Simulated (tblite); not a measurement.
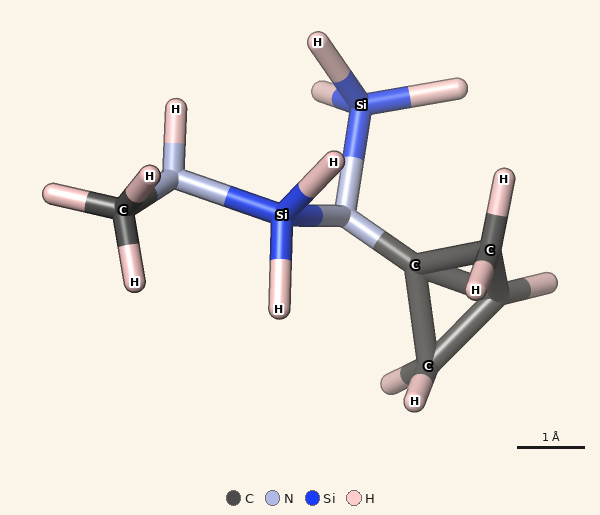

The structure as given in the input (stick view, seen at a tilt). Bond lengths as drawn: C–C 1.39 to 1.57 Å, C–H 1.08 to 1.11 Å, C–N 1.31 to 1.47 Å, H–N 1.03 Å, H–Si 1.47 Å and N–Si 1.76 to 1.82 Å.

Geometry relaxation of C5H14N2Si2

C5H14N2Si2, computed with GFN2-xTB geometry optimisation, gas phase (tblite 0.8.0).

It belongs to a series of runs on one base structure; here: H on Si replaced by NHCH3.

## What the program printed
```
step      E/eV     max force
  0    -736.94117    5.116
  1    -737.50632    1.929
  2    -737.80291    1.121
  3    -737.92287    0.942
  4    -737.98949    0.952
  5    -738.04004    0.576
  6    -738.09551    0.490
  7    -738.12918    0.503
  8    -738.16114    0.450
  9    -738.18684    0.435
 10    -738.21137    0.416
 11    -738.23730    0.484
 12    -738.26737    0.611
 13    -738.30044    0.552
 14    -738.33309    0.396
 15    -738.35669    0.312
 16    -738.37087    0.264
 17    -738.38472    0.308
 18    -738.40151    0.301
 19    -738.42107    0.352
 20    -738.44160    0.321
 21    -738.46072    0.388
 22    -738.47816    0.361
 23    -738.49607    0.340
 24    -738.51737    0.327
 25    -738.53508    0.387
 26    -738.55075    0.383
 27    -738.56386    0.277
 28    -738.57491    0.230
 29    -738.58567    0.237
 30    -738.59541    0.249
 31    -738.60390    0.224
 32    -738.61070    0.169
 33    -738.61577    0.180
 34    -738.62004    0.174
 35    -738.62444    0.144
 36    -738.62796    0.121
 37    -738.63184    0.142
 38    -738.63682    0.188
 39    -738.64257    0.208
 40    -738.64767    0.188
 41    -738.65115    0.112
 42    -738.65358    0.109
 43    -738.65589    0.123
 44    -738.65868    0.125
 45    -738.66207    0.164
 46    -738.66570    0.145
 47    -738.66913    0.118
 48    -738.67242    0.119
 49    -738.67573    0.107
 50    -738.67911    0.144
 51    -738.68278    0.149
 52    -738.68652    0.131
 53    -738.68970    0.134
 54    -738.69168    0.107
 55    -738.69331    0.108
 56    -738.69444    0.081
 57    -738.69515    0.066
 58    -738.69577    0.060
 59    -738.69665    0.075
 60    -738.69769    0.085
 61    -738.69847    0.062
 62    -738.69890    0.057
 63    -738.69922    0.048
 64    -738.69960    0.049
 65    -738.69994    0.039
 66    -738.70015    0.031
 67    -738.70029    0.029
 68    -738.70042    0.031
 69    -738.70057    0.032
 70    -738.70069    0.020
 71    -738.70076    0.017
 72    -738.70082    0.018
 73    -738.70088    0.024
 74    -738.70095    0.020
 75    -738.70101    0.016
 76    -738.70107    0.018
 77    -738.70114    0.020
 78    -738.70125    0.022
 79    -738.70137    0.024
 80    -738.70147    0.021
 81    -738.70156    0.022
 82    -738.70165    0.026
 83    -738.70176    0.024
 84    -738.70189    0.020
 85    -738.70203    0.026
 86    -738.70219    0.028
 87    -738.70234    0.024
 88    -738.70246    0.021
 89    -738.70255    0.023
 90    -738.70264    0.025
 91    -738.70276    0.028
 92    -738.70289    0.023
 93    -738.70300    0.020
 94    -738.70306    0.018
 95    -738.70311    0.015
 96    -738.70316    0.015
 97    -738.70321    0.020
 98    -738.70326    0.017
 99    -738.70330    0.014
100    -738.70334    0.013
101    -738.70339    0.014
102    -738.70344    0.016
103    -738.70350    0.016
104    -738.70357    0.018
105    -738.70364    0.020
106    -738.70373    0.021
107    -738.70382    0.026
108    -738.70392    0.027
109    -738.70399    0.018
110    -738.70405    0.016
111    -738.70412    0.016
112    -738.70420    0.025
113    -738.70430    0.025
114    -738.70437    0.016
115    -738.70441    0.015
116    -738.70445    0.013
117    -738.70449    0.013
118    -738.70454    0.012
119    -738.70458    0.013
120    -738.70461    0.015
121    -738.70463    0.012
122    -738.70464    0.007
```

## Trajectory as extended XYZ (Å, eV, eV/Å), 4 of the 123 frames kept, from step=0 to step=122
```
23
Properties=species:S:1:pos:R:3:forces:R:3 step=0 energy=-736.94117
C     3.5546   -0.4188   -0.0709   -0.3420   0.4680  -0.1190
N     2.4898    0.5040    0.3333   -1.3560  -0.2430  -0.8530
Si    0.9776   -0.1830   -0.2484   -0.6060   0.4110   1.2650
N    -0.4764    0.4671    0.6325    3.6790   3.5390  -0.3440
Si   -0.6935    2.2127    0.2722    0.0250  -0.4080   0.5170
C    -1.4711   -0.3398    0.3492   -0.3570  -2.1930  -0.6430
C    -2.0893   -0.6681   -1.0479    1.1800  -0.4800   1.6290
C    -2.8161   -0.6675    0.2824   -2.9770  -0.0300   0.1500
C    -1.9839   -1.5852    1.1489    1.6730   1.1730  -1.1210
H     4.4666   -0.0553    0.4209   -0.0480  -0.4890  -0.4220
H     3.5876   -0.3827   -1.1738    0.7070  -0.3190   0.4210
H     3.2744   -1.4510    0.2343    0.4940   0.8840  -0.0720
H     2.5949    1.4244   -0.1274    0.3470  -0.6730   0.6660
H     0.7298    0.0800   -1.6700    0.1030  -0.1610  -0.1450
H     0.9675   -1.6209    0.0518    0.0140   0.1920  -0.0270
H     0.3892    2.6769   -0.6121   -0.1970  -0.0080  -0.0290
H    -0.6226    3.0267    1.4890   -0.0100  -0.2260   0.0470
H    -2.0144    2.4083   -0.3398    0.1460  -0.0370  -0.0050
H    -1.6417   -1.5937   -1.4148   -0.8210   0.3090  -0.4880
H    -2.0988    0.2427   -1.6657   -0.2700  -0.8830   0.1790
H    -3.7488   -0.1906    0.5367   -0.0610  -0.1620  -0.1020
H    -1.5188   -2.4759    0.7216   -0.8060  -0.1680   0.5330
H    -1.8615   -1.3834    2.2366   -0.5180  -0.4940  -1.0350
23
Properties=species:S:1:pos:R:3:forces:R:3 step=41 energy=-738.65115
C     3.7770   -0.1980   -0.0404   -0.0210   0.0070  -0.0060
N     2.4848    0.3859    0.2430    0.0230  -0.0020  -0.0400
Si    1.1086   -0.3867   -0.4302    0.0890  -0.0660  -0.0160
N    -0.3605    0.4595   -0.0455    0.0880   0.0200  -0.0630
Si   -0.6750    2.1156    0.3525   -0.0060   0.0120  -0.0080
C    -1.4344   -0.4357   -0.0292    0.0250   0.0710   0.0430
C    -2.4412   -0.8213   -1.0647   -0.0080   0.0080   0.0110
C    -2.8715   -0.4071    0.3154   -0.0320  -0.0320   0.0140
C    -1.9413   -1.3186    1.0642   -0.0300  -0.0160   0.0240
H     4.5478    0.2548    0.5862   -0.0690  -0.0370  -0.0180
H     4.0726   -0.0949   -1.0922   -0.0090   0.0670   0.0590
H     3.7220   -1.2643    0.1746    0.0200   0.0630   0.0330
H     2.5212    1.3938    0.2474   -0.0260   0.0030  -0.0110
H     1.1829   -0.5556   -1.8946   -0.0720   0.0070  -0.0210
H     1.0342   -1.6965    0.2196    0.0420  -0.0530   0.0070
H     0.2797    2.9610   -0.3686    0.0080  -0.0710   0.0230
H    -0.5763    2.3431    1.8012    0.0150  -0.0060  -0.0280
H    -2.0433    2.3746   -0.1010    0.0310   0.0850   0.0010
H    -2.5467   -1.8565   -1.3710    0.0200  -0.0530   0.0460
H    -2.6019   -0.1175   -1.8721   -0.0210   0.0250   0.0040
H    -3.5807    0.3188    0.6502    0.0240  -0.0090   0.0050
H    -2.0008   -2.3917    0.9218   -0.0390  -0.0340  -0.0800
H    -1.6619   -1.0357    2.0720   -0.0550   0.0100   0.0220
23
Properties=species:S:1:pos:R:3:forces:R:3 step=81 energy=-738.70156
C     3.7859   -0.0674   -0.0161    0.0050  -0.0010   0.0050
N     2.4282    0.3868    0.1462    0.0070   0.0100   0.0020
Si    1.1078   -0.4941   -0.4952    0.0040   0.0000   0.0200
N    -0.3444    0.3727   -0.0720    0.0030   0.0010   0.0030
Si   -0.5550    2.0391    0.3517   -0.0050  -0.0040  -0.0020
C    -1.4628   -0.4634   -0.0173    0.0020  -0.0010   0.0080
C    -2.4972   -0.8194   -1.0405   -0.0040   0.0010   0.0060
C    -2.8949   -0.3646    0.3348    0.0000   0.0010  -0.0070
C    -2.0122   -1.3232    1.0797   -0.0070  -0.0050  -0.0060
H     4.4250    0.3890    0.7412    0.0150  -0.0090   0.0040
H     4.1982    0.1660   -1.0042   -0.0090   0.0010  -0.0050
H     3.8080   -1.1469    0.1116    0.0010   0.0000  -0.0100
H     2.3708    1.3934    0.1498   -0.0220   0.0000   0.0000
H     1.1022   -0.6853   -1.9579   -0.0040  -0.0040  -0.0120
H     1.1073   -1.7944    0.1799    0.0050  -0.0040   0.0030
H     0.5073    2.7948   -0.3127    0.0010   0.0050   0.0030
H    -0.4923    2.2256    1.8065    0.0000   0.0060   0.0010
H    -1.8621    2.4636   -0.1508   -0.0080   0.0100  -0.0070
H    -2.6469   -1.8591   -1.3164   -0.0030   0.0090  -0.0020
H    -2.6403   -0.1243   -1.8591    0.0070  -0.0060   0.0010
H    -3.5685    0.3935    0.6706    0.0120   0.0010  -0.0030
H    -2.1325   -2.3894    0.9137   -0.0080  -0.0040   0.0120
H    -1.7362   -1.0659    2.0952    0.0090  -0.0050  -0.0150
23
Properties=species:S:1:pos:R:3:forces:R:3 step=122 energy=-738.70464
C     3.7998   -0.0413   -0.0645    0.0000   0.0010  -0.0010
N     2.4410    0.3687    0.1821   -0.0030  -0.0030   0.0010
Si    1.1176   -0.5279   -0.4288   -0.0010   0.0000  -0.0060
N    -0.3338    0.3525   -0.0338    0.0030   0.0020   0.0010
Si   -0.5621    2.0323    0.3247   -0.0010   0.0000   0.0070
C    -1.4610   -0.4734   -0.0031    0.0010  -0.0010   0.0030
C    -2.4958   -0.7905   -1.0384    0.0010   0.0010   0.0010
C    -2.8939   -0.3541    0.3425    0.0020  -0.0010   0.0020
C    -2.0329   -1.3413    1.0750    0.0010   0.0020   0.0020
H     4.4598    0.3507    0.7115    0.0010   0.0010   0.0020
H     4.1724    0.2940   -1.0388    0.0010   0.0000  -0.0020
H     3.8428   -1.1272   -0.0441    0.0010  -0.0030   0.0030
H     2.3541    1.3709    0.2436   -0.0020   0.0020  -0.0010
H     1.1132   -0.7625   -1.8860    0.0000   0.0010   0.0000
H     1.1128   -1.8106    0.2812    0.0000  -0.0030   0.0010
H     0.5431    2.7691   -0.2887    0.0000   0.0000   0.0010
H    -0.5892    2.2536    1.7760   -0.0030   0.0000  -0.0030
H    -1.8311    2.4577   -0.2686   -0.0020   0.0000  -0.0050
H    -2.6636   -1.8216   -1.3342   -0.0040   0.0000  -0.0050
H    -2.6189   -0.0783   -1.8451    0.0000   0.0000  -0.0020
H    -3.5499    0.4147    0.6879    0.0010   0.0020   0.0000
H    -2.1741   -2.4025    0.8928    0.0040   0.0040  -0.0010
H    -1.7552   -1.1061    2.0951    0.0010  -0.0030   0.0020
```

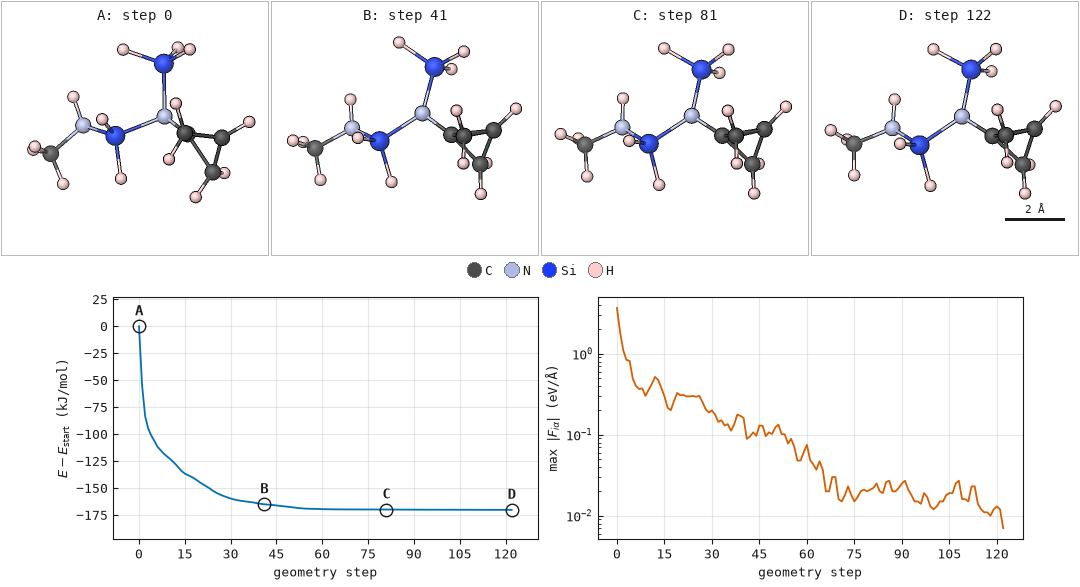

Frames of the relaxation (ball-and-stick view, seen at an oblique angle) above the curves, on which the letters mark them (steps are counted from 0).

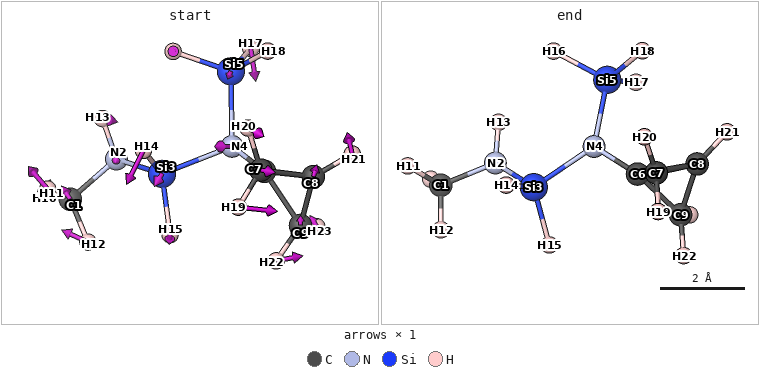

Before (left) and after (right) the relaxation, at one scale (ball-and-stick view, seen at an oblique angle). The pink arrows give the displacements, at true length. After 122 geometry steps the energy has fallen by 170.1 kJ/mol. Largest force component: 3.7 eV/Å at the start, 0.007 eV/Å at the end. The largest move after the best rigid fit is that of H19, 1.05 Å. By element the largest moves are H 1.05 Å, N 0.69 Å, C 0.45 Å, Si 0.41 Å. Distances before and after: C6–C8 1.386 → 1.479 Å, N4–C6 1.312 → 1.398 Å, Si3–N4 1.820 → 1.743 Å, C6–C9 1.566 → 1.498 Å. Among the angles that change: Si3–N4–Si5 110.3° → 130.3°, N4–C6–C8 153.1° → 137.6°, C1–N2–Si3 106.7° → 121.3°. (Atoms are counted from 1 in the order of the input.)

The run was set up as follows.

## Input
```
{"job": {"kind": "relax", "xc": "GFN2-xTB", "basis": "xTB"}, "charge": 0, "multiplicity": 1}
C      3.554600    -0.418800    -0.070900
N      2.489800     0.504000     0.333300
Si     0.977600    -0.183000    -0.248400
N     -0.476400     0.467100     0.632500
Si    -0.693500     2.212700     0.272200
C     -1.471100    -0.339800     0.349200
C     -2.089300    -0.668100    -1.047900
C     -2.816100    -0.667500     0.282400
C     -1.983900    -1.585200     1.148900
H      4.466600    -0.055300     0.420900
H      3.587600    -0.382700    -1.173800
H      3.274400    -1.451000     0.234300
H      2.594900     1.424400    -0.127400
H      0.729800     0.080000    -1.670000
H      0.967500    -1.620900     0.051800
H      0.389200     2.676900    -0.612100
H     -0.622600     3.026700     1.489000
H     -2.014400     2.408300    -0.339800
H     -1.641700    -1.593700    -1.414800
H     -2.098800     0.242700    -1.665700
H     -3.748800    -0.190600     0.536700
H     -1.518800    -2.475900     0.721600
H     -1.861500    -1.383400     2.236600
```

The first line tells a small driver script what to run in tblite; the rest is the geometry in Å.

Launched with:
```bash
OMP_NUM_THREADS=1 python <driver script> task.json out
```

## Summary

```tsv
quantity	value
outcome	converged
total energy	−738.7046 eV
hardware	1 CPU thread, shared host
wall time	2.2 s
peak memory	0.18 GiB
```

Hardware used: one thread of Arm Neoverse N1. The machine was shared with other jobs.
